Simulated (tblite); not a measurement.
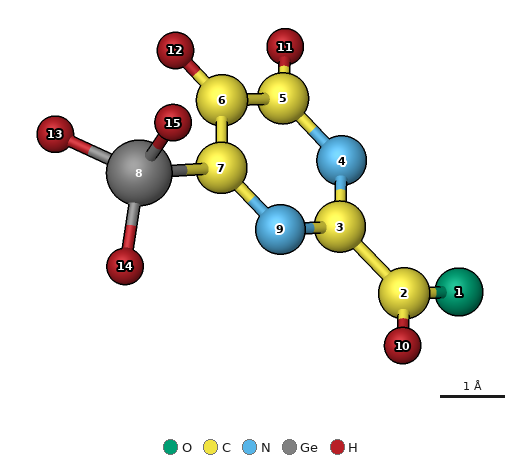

The starting structure (ball-and-stick view, seen at a tilt; atoms are numbered from 1 in the order of the input). Sticks mark near contacts. Bond lengths as drawn: C–C 1.39 to 1.47 Å, C–Ge 1.92 Å, C–H 1.08 Å, C–N 1.36 to 1.37 Å, C–O 1.25 Å and Ge–H 1.55 to 1.56 Å.

## Geometry relaxation of C$_{5}$H$_{6}$GeN$_{2}$O

The run: geometry relaxation of C$_{5}$H$_{6}$GeN$_{2}$O. Method and program: GFN2-xTB geometry optimisation, gas phase (tblite 0.8.0).

## Input file
```
{"job": {"xc": "GFN2-xTB", "basis": "xTB", "kind": "relax"}, "charge": 0, "multiplicity": 1}
O     -3.814100    -1.086700    -0.091900
C     -2.630500    -1.386600    -0.342400
C     -1.531200    -0.456800    -0.031500
N     -1.813500     0.772800     0.497800
C     -0.816700     1.643700     0.790200
C      0.503900     1.303100     0.510000
C      0.773000     0.049400    -0.036200
Ge     2.575800    -0.463800    -0.459300
N     -0.248900    -0.805000    -0.302600
H     -2.405300    -2.359100    -0.759700
H     -1.054900     2.609100     1.208000
H      1.306100     1.997600     0.725700
H      3.541500     0.156500     0.575700
H      2.692400    -2.014000    -0.422500
H      2.917900     0.047700    -1.883100
```

The first line tells a small driver script what to run in tblite; the rest is the geometry in Å.

Launch command:
```bash
OMP_NUM_THREADS=1 python <driver script> task.json out
```

## Output
```
step      E/eV     max force
  0    -694.64087    3.664
  1    -694.83144    4.284
  2    -694.94444    0.926
  3    -694.97767    0.562
  4    -695.02050    0.503
  5    -695.03802    0.393
  6    -695.05158    0.280
  7    -695.05739    0.224
  8    -695.06271    0.195
  9    -695.06558    0.180
 10    -695.06720    0.119
 11    -695.06849    0.114
 12    -695.07010    0.118
 13    -695.07175    0.147
 14    -695.07324    0.144
 15    -695.07463    0.102
 16    -695.07624    0.105
 17    -695.07816    0.117
 18    -695.08006    0.113
 19    -695.08139    0.092
 20    -695.08216    0.086
 21    -695.08274    0.084
 22    -695.08344    0.079
 23    -695.08438    0.081
 24    -695.08556    0.116
 25    -695.08668    0.111
 26    -695.08750    0.076
 27    -695.08812    0.078
 28    -695.08875    0.081
 29    -695.08953    0.091
 30    -695.09032    0.087
 31    -695.09096    0.054
 32    -695.09141    0.056
 33    -695.09175    0.048
 34    -695.09201    0.049
 35    -695.09222    0.042
 36    -695.09242    0.038
 37    -695.09242    0.038
 38    -695.09253    0.035
 39    -695.09273    0.054
 40    -695.09279    0.050
 41    -695.09288    0.044
 42    -695.09304    0.029
 43    -695.09309    0.025
 44    -695.09318    0.018
 45    -695.09322    0.014
 46    -695.09325    0.015
 47    -695.09327    0.013
 48    -695.09329    0.014
 49    -695.09331    0.013
 50    -695.09333    0.010
 51    -695.09334    0.009
 52    -695.09334    0.008
 53    -695.09335    0.008
 54    -695.09336    0.009
 55    -695.09337    0.009
 56    -695.09338    0.007
 57    -695.09338    0.007
 58    -695.09339    0.007
 59    -695.09339    0.005
 60    -695.09340    0.004
 61    -695.09340    0.005
 62    -695.09340    0.006
 63    -695.09341    0.006
 64    -695.09341    0.005
 65    -695.09341    0.006
 66    -695.09342    0.007
 67    -695.09342    0.006
 68    -695.09343    0.005
 69    -695.09343    0.006
 70    -695.09343    0.005
 71    -695.09344    0.004
 72    -695.09344    0.005
 73    -695.09344    0.003
```

## Trajectory as extended XYZ (Å, eV, eV/Å), 12 frames, from step=0 to step=73
```
15
Properties=species:S:1:pos:R:3:forces:R:3 step=0 energy=-694.64087
O    -3.8141   -1.0867   -0.0919    2.7420  -0.7750  -0.6790
C    -2.6305   -1.3866   -0.3424   -3.1870   1.4100   1.1310
C    -1.5312   -0.4568   -0.0315    2.1710   2.1660   0.4630
N    -1.8135    0.7728    0.4978    0.5880  -0.1650   0.0570
C    -0.8167    1.6437    0.7902   -0.6390  -1.9060  -0.9380
C     0.5039    1.3031    0.5100   -0.2440   0.0790   0.1500
C     0.7730    0.0494   -0.0362   -2.0250  -0.2410   0.0520
Ge    2.5758   -0.4638   -0.4593    0.9250  -0.8450  -0.3970
N    -0.2489   -0.8050   -0.3026    0.0200   0.3060   0.2370
H    -2.4053   -2.3591   -0.7597    0.4800  -0.2480  -0.2090
H    -1.0549    2.6091    1.2080   -0.3780  -0.1220   0.0130
H     1.3061    1.9976    0.7257    0.0440  -0.0860  -0.0320
H     3.5415    0.1565    0.5757   -0.3990  -0.1960  -0.4820
H     2.6924   -2.0140   -0.4225   -0.0200   0.8470  -0.0650
H     2.9179    0.0477   -1.8831   -0.0760  -0.2230   0.6990
15
Properties=species:S:1:pos:R:3:forces:R:3 step=6 energy=-695.05158
O    -3.7761   -1.0790   -0.0971   -0.0510   0.1020   0.0670
C    -2.6251   -1.3343   -0.3065    0.0520  -0.0140  -0.0730
C    -1.4895   -0.4028   -0.0222    0.0330  -0.0170   0.0650
N    -1.8176    0.7704    0.5059    0.0460  -0.0360  -0.0570
C    -0.8326    1.6083    0.7635   -0.0100   0.0510   0.0660
C     0.4901    1.2900    0.5085   -0.0580   0.0160  -0.0200
C     0.7476    0.0382   -0.0387   -0.1280   0.0150   0.0250
Ge    2.5780   -0.4990   -0.4704   -0.1890  -0.0080   0.0450
N    -0.2492   -0.8026   -0.2984   -0.0640  -0.0460  -0.0380
H    -2.3346   -2.3035   -0.7470    0.2800   0.0040  -0.0040
H    -1.1094    2.5584    1.1950   -0.1030   0.1010   0.0420
H     1.2958    1.9762    0.7197    0.0360   0.0170   0.0120
H     3.4979    0.1298    0.5140    0.0540   0.0480   0.0580
H     2.7003   -1.9628   -0.4342    0.0360  -0.2620  -0.0340
H     2.9199    0.0205   -1.8140    0.0660   0.0290  -0.1530
15
Properties=species:S:1:pos:R:3:forces:R:3 step=13 energy=-695.07175
O    -3.7638   -1.0857   -0.1006   -0.0610  -0.0740  -0.0180
C    -2.6099   -1.3294   -0.3071    0.0430  -0.0250  -0.0400
C    -1.4917   -0.3927   -0.0162    0.0310   0.0330   0.0720
N    -1.8216    0.7786    0.5103   -0.0040   0.0230  -0.0220
C    -0.8442    1.6249    0.7736    0.0190  -0.0540  -0.0110
C     0.4771    1.2992    0.5129    0.0580  -0.0210  -0.0310
C     0.7346    0.0445   -0.0367    0.0250   0.0030   0.0250
Ge    2.5654   -0.5235   -0.4771   -0.1120   0.0800   0.0510
N    -0.2563   -0.8011   -0.2952    0.0090   0.0900  -0.0030
H    -2.2675   -2.2855   -0.7445    0.0220  -0.0050   0.0050
H    -1.1417    2.5734    1.2022    0.0250   0.0120   0.0060
H     1.2964    1.9718    0.7196   -0.0160   0.0450   0.0200
H     3.4879    0.1254    0.5087   -0.0140  -0.0550  -0.0210
H     2.7030   -2.0000   -0.4486   -0.0240  -0.0110  -0.0140
H     2.9280    0.0083   -1.8233   -0.0020  -0.0430  -0.0170
15
Properties=species:S:1:pos:R:3:forces:R:3 step=19 energy=-695.08139
O    -3.7586   -1.1524   -0.1285    0.0130   0.0210   0.0010
C    -2.5902   -1.3393   -0.3134    0.0100  -0.0280   0.0220
C    -1.5000   -0.3724    0.0001   -0.0070   0.0030  -0.0690
N    -1.8282    0.8021    0.5191   -0.0040  -0.0450   0.0190
C    -0.8431    1.6411    0.7811   -0.0360   0.0050  -0.0060
C     0.4800    1.3206    0.5224   -0.0070  -0.0160   0.0070
C     0.7313    0.0661   -0.0265    0.0020  -0.0030  -0.0410
Ge    2.5392   -0.5368   -0.4824    0.0700   0.0070  -0.0170
N    -0.2638   -0.7711   -0.2861    0.0100  -0.0380   0.0190
H    -2.2013   -2.2807   -0.7464    0.0390   0.0260   0.0010
H    -1.1378    2.5900    1.2076    0.0070   0.0590   0.0200
H     1.2924    2.0005    0.7332   -0.0040   0.0050   0.0070
H     3.4749    0.0898    0.5015    0.0290  -0.0260  -0.0070
H     2.6772   -2.0164   -0.4684   -0.0840   0.0250   0.0280
H     2.9235   -0.0330   -1.8351   -0.0350   0.0040   0.0150
15
Properties=species:S:1:pos:R:3:forces:R:3 step=26 energy=-695.08750
O    -3.7419   -1.1898   -0.1441    0.0550   0.0100  -0.0010
C    -2.5672   -1.3470   -0.3166    0.0080  -0.0040   0.0050
C    -1.4952   -0.3623   -0.0005   -0.0240  -0.0130  -0.0150
N    -1.8328    0.8075    0.5244    0.0090  -0.0060   0.0020
C    -0.8509    1.6507    0.7873    0.0070   0.0160  -0.0210
C     0.4718    1.3314    0.5245    0.0180   0.0460   0.0370
C     0.7343    0.0823   -0.0284   -0.0220   0.0270   0.0240
Ge    2.5342   -0.5354   -0.4838    0.0040  -0.0440  -0.0190
N    -0.2579   -0.7589   -0.2862   -0.0130   0.0100   0.0000
H    -2.1398   -2.2732   -0.7454   -0.0370  -0.0250  -0.0080
H    -1.1313    2.6067    1.2142   -0.0540  -0.0540  -0.0040
H     1.2772    2.0148    0.7433    0.0530   0.0360  -0.0010
H     3.4993    0.0500    0.4951    0.0180   0.0030  -0.0200
H     2.5947   -2.0177   -0.4594   -0.0290  -0.0090   0.0050
H     2.9010   -0.0509   -1.8465    0.0060   0.0090   0.0150
15
Properties=species:S:1:pos:R:3:forces:R:3 step=33 energy=-695.09175
O    -3.7221   -1.2081   -0.1512    0.0350  -0.0030   0.0020
C    -2.5460   -1.3569   -0.3212   -0.0050   0.0320  -0.0090
C    -1.4859   -0.3589   -0.0057    0.0100  -0.0180   0.0140
N    -1.8304    0.8068    0.5237    0.0150   0.0010  -0.0180
C    -0.8557    1.6584    0.7885   -0.0050   0.0130   0.0240
C     0.4738    1.3540    0.5343   -0.0290   0.0240  -0.0010
C     0.7414    0.1065   -0.0201   -0.0110   0.0190   0.0150
Ge    2.5258   -0.5437   -0.4838    0.0000  -0.0210  -0.0110
N    -0.2442   -0.7407   -0.2863    0.0160  -0.0140  -0.0050
H    -2.1122   -2.2818   -0.7478   -0.0250   0.0020   0.0080
H    -1.1599    2.6044    1.2206    0.0080  -0.0160  -0.0100
H     1.2814    2.0391    0.7508   -0.0470   0.0070   0.0090
H     3.5258    0.0165    0.4735    0.0150  -0.0080   0.0080
H     2.5161   -2.0271   -0.4498    0.0140   0.0070  -0.0180
H     2.8877   -0.0605   -1.8475    0.0090  -0.0240  -0.0070
15
Properties=species:S:1:pos:R:3:forces:R:3 step=39 energy=-695.09273
O    -3.7166   -1.2078   -0.1510   -0.0490   0.0180   0.0130
C    -2.5417   -1.3570   -0.3225    0.0430   0.0020  -0.0100
C    -1.4817   -0.3596   -0.0067    0.0020  -0.0080   0.0160
N    -1.8304    0.8052    0.5219    0.0080   0.0100  -0.0090
C    -0.8592    1.6594    0.7898    0.0010   0.0050   0.0110
C     0.4714    1.3592    0.5362   -0.0190   0.0140  -0.0010
C     0.7434    0.1123   -0.0178    0.0030   0.0110   0.0140
Ge    2.5250   -0.5454   -0.4841    0.0060  -0.0140  -0.0050
N    -0.2388   -0.7389   -0.2844    0.0080   0.0010  -0.0050
H    -2.1117   -2.2834   -0.7481    0.0020  -0.0070  -0.0030
H    -1.1656    2.6047    1.2219    0.0020  -0.0180  -0.0090
H     1.2745    2.0485    0.7549   -0.0330   0.0000   0.0030
H     3.5324    0.0079    0.4700    0.0120  -0.0080   0.0060
H     2.5067   -2.0288   -0.4525    0.0100   0.0090  -0.0100
H     2.8879   -0.0681   -1.8495    0.0070  -0.0150  -0.0100
15
Properties=species:S:1:pos:R:3:forces:R:3 step=46 energy=-695.09325
O    -3.7160   -1.2021   -0.1493    0.0030   0.0020   0.0000
C    -2.5412   -1.3558   -0.3224    0.0010  -0.0020   0.0000
C    -1.4796   -0.3613   -0.0054   -0.0010   0.0020   0.0000
N    -1.8321    0.8037    0.5203    0.0040   0.0010   0.0040
C    -0.8628    1.6587    0.7904    0.0020   0.0040  -0.0030
C     0.4680    1.3609    0.5369    0.0020   0.0080   0.0070
C     0.7452    0.1145   -0.0159   -0.0060   0.0050   0.0040
Ge    2.5276   -0.5452   -0.4850   -0.0020  -0.0080  -0.0010
N    -0.2357   -0.7389   -0.2819   -0.0010   0.0020   0.0010
H    -2.1144   -2.2832   -0.7488   -0.0040  -0.0090  -0.0050
H    -1.1689    2.6040    1.2216   -0.0090  -0.0110  -0.0040
H     1.2648    2.0555    0.7582    0.0070   0.0030  -0.0020
H     3.5379    0.0020    0.4703    0.0060  -0.0020  -0.0060
H     2.5112   -2.0286   -0.4574   -0.0040   0.0020   0.0020
H     2.8915   -0.0762   -1.8535    0.0030   0.0020   0.0030
15
Properties=species:S:1:pos:R:3:forces:R:3 step=53 energy=-695.09335
O    -3.7153   -1.2005   -0.1491    0.0010   0.0000  -0.0010
C    -2.5409   -1.3564   -0.3227    0.0030   0.0020   0.0020
C    -1.4787   -0.3621   -0.0051    0.0020   0.0010  -0.0040
N    -1.8318    0.8028    0.5205    0.0010  -0.0030   0.0030
C    -0.8636    1.6589    0.7905   -0.0010   0.0020  -0.0010
C     0.4681    1.3631    0.5380   -0.0040   0.0010   0.0020
C     0.7459    0.1164   -0.0142   -0.0030   0.0020  -0.0020
Ge    2.5274   -0.5458   -0.4850    0.0030  -0.0040  -0.0010
N    -0.2343   -0.7377   -0.2811    0.0010  -0.0060   0.0010
H    -2.1168   -2.2849   -0.7500    0.0020   0.0020   0.0000
H    -1.1737    2.6030    1.2211    0.0030  -0.0010  -0.0010
H     1.2647    2.0582    0.7585   -0.0020   0.0000   0.0000
H     3.5416   -0.0008    0.4674    0.0040  -0.0010   0.0000
H     2.5099   -2.0292   -0.4575   -0.0070   0.0030   0.0020
H     2.8931   -0.0772   -1.8532   -0.0030   0.0020   0.0000
15
Properties=species:S:1:pos:R:3:forces:R:3 step=59 energy=-695.09339
O    -3.7140   -1.1994   -0.1493   -0.0020  -0.0030  -0.0010
C    -2.5397   -1.3564   -0.3230    0.0010  -0.0020  -0.0010
C    -1.4774   -0.3627   -0.0052    0.0000  -0.0010   0.0020
N    -1.8316    0.8015    0.5210   -0.0030   0.0010  -0.0030
C    -0.8645    1.6589    0.7905    0.0010  -0.0020   0.0010
C     0.4673    1.3639    0.5383    0.0020   0.0000  -0.0030
C     0.7464    0.1174   -0.0136    0.0040  -0.0020   0.0020
Ge    2.5278   -0.5459   -0.4845   -0.0010   0.0040   0.0010
N    -0.2327   -0.7380   -0.2805    0.0000   0.0030   0.0000
H    -2.1165   -2.2850   -0.7508    0.0020   0.0000   0.0000
H    -1.1753    2.6028    1.2206    0.0010   0.0020   0.0010
H     1.2633    2.0596    0.7584    0.0020   0.0040   0.0010
H     3.5461   -0.0032    0.4654   -0.0030  -0.0030  -0.0010
H     2.5042   -2.0290   -0.4562   -0.0020   0.0010  -0.0010
H     2.8920   -0.0766   -1.8530   -0.0030  -0.0030   0.0000
15
Properties=species:S:1:pos:R:3:forces:R:3 step=66 energy=-695.09342
O    -3.7130   -1.2013   -0.1506    0.0020   0.0000   0.0010
C    -2.5384   -1.3571   -0.3235    0.0020   0.0000  -0.0030
C    -1.4766   -0.3628   -0.0048    0.0000   0.0000   0.0020
N    -1.8315    0.8015    0.5208    0.0010   0.0020   0.0010
C    -0.8647    1.6592    0.7906    0.0010   0.0020   0.0010
C     0.4674    1.3654    0.5386    0.0000  -0.0020  -0.0010
C     0.7473    0.1187   -0.0121   -0.0010  -0.0010  -0.0020
Ge    2.5274   -0.5458   -0.4843   -0.0040   0.0010   0.0010
N    -0.2315   -0.7372   -0.2791   -0.0010   0.0000   0.0000
H    -2.1145   -2.2852   -0.7518    0.0050   0.0000   0.0010
H    -1.1754    2.6030    1.2208   -0.0040   0.0040   0.0010
H     1.2628    2.0623    0.7584   -0.0020  -0.0010   0.0000
H     3.5476   -0.0063    0.4647    0.0010   0.0000   0.0000
H     2.4993   -2.0285   -0.4563    0.0010  -0.0070  -0.0010
H     2.8893   -0.0780   -1.8535    0.0010   0.0000  -0.0020
15
Properties=species:S:1:pos:R:3:forces:R:3 step=73 energy=-695.09344
O    -3.7111   -1.2037   -0.1521   -0.0010  -0.0020  -0.0010
C    -2.5362   -1.3575   -0.3242   -0.0010   0.0000   0.0010
C    -1.4761   -0.3620   -0.0040    0.0000   0.0010  -0.0010
N    -1.8317    0.8023    0.5211    0.0010  -0.0010   0.0020
C    -0.8652    1.6604    0.7913    0.0000   0.0000  -0.0030
C     0.4671    1.3670    0.5391   -0.0010   0.0000   0.0020
C     0.7475    0.1199   -0.0109    0.0000   0.0020   0.0000
Ge    2.5264   -0.5471   -0.4844   -0.0030   0.0010   0.0000
N    -0.2309   -0.7364   -0.2774    0.0010   0.0020   0.0010
H    -2.1100   -2.2846   -0.7525    0.0010   0.0020   0.0010
H    -1.1770    2.6042    1.2214    0.0020  -0.0020  -0.0010
H     1.2620    2.0645    0.7584   -0.0020  -0.0020   0.0000
H     3.5485   -0.0093    0.4637    0.0010   0.0000  -0.0010
H     2.4953   -2.0300   -0.4569    0.0010  -0.0010   0.0000
H     2.8870   -0.0797   -1.8542    0.0010   0.0000   0.0000
```

## Summary

- outcome: converged
- total energy: −695.0934 eV
- hardware: 1 CPU thread, shared host
- peak memory: 1 GiB

Time and hardware: the GFN2-xTB geometry optimisation behind this (15 atoms in its input) took 0.5 s of wall time on one thread of AMD EPYC 7B13. The machine was shared with other jobs.
